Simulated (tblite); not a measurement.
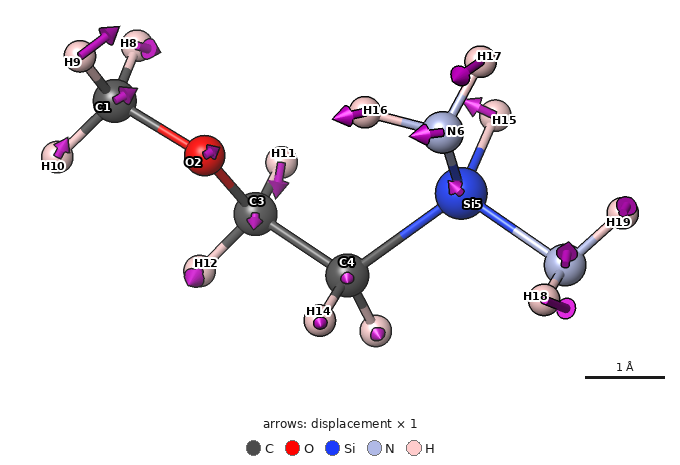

This is a relaxation of C$_{3}$H$_{12}$N$_{2}$OSi. The starting structure is drawn; purple arrows show the displacements, at their true length. The two geometries are superimposed by the best rigid fit.

Style: ball-and-stick. Shown at a tilt.

These are results of tblite, GFN2-xTB geometry optimisation, gas phase, not measurements. 

Q: Which element moves most?

A: Hydrogen: up to 0.89 Å, against 0.49 Å for nitrogen.

Q: What happened in the run?

A: The atom that moves furthest after the best rigid fit is an H atom (0.89 Å). By element the largest moves are H 0.89 Å, N 0.49 Å, C 0.37 Å, Si 0.28 Å, O 0.25 Å. Near-neighbour distances that change, for instance: N–Si 1.683 → 1.729 Å, C–Si 1.862 → 1.899 Å, C–O 1.433 → 1.401 Å, C–C 1.533 → 1.515 Å. Among the angles between lasting bonds that change: N–Si–N 95.6° → 113.1°, Si–N–H 106.8° → 118.0°, Si–N–H 108.9° → 118.9°. Among other motions, groups turn about N–Si by about 25°. After 132 geometry steps the energy has fallen by 18.2 kcal/mol. Cost: 0.9 s on 1 thread of Arm Neoverse V1, with other jobs on the host.
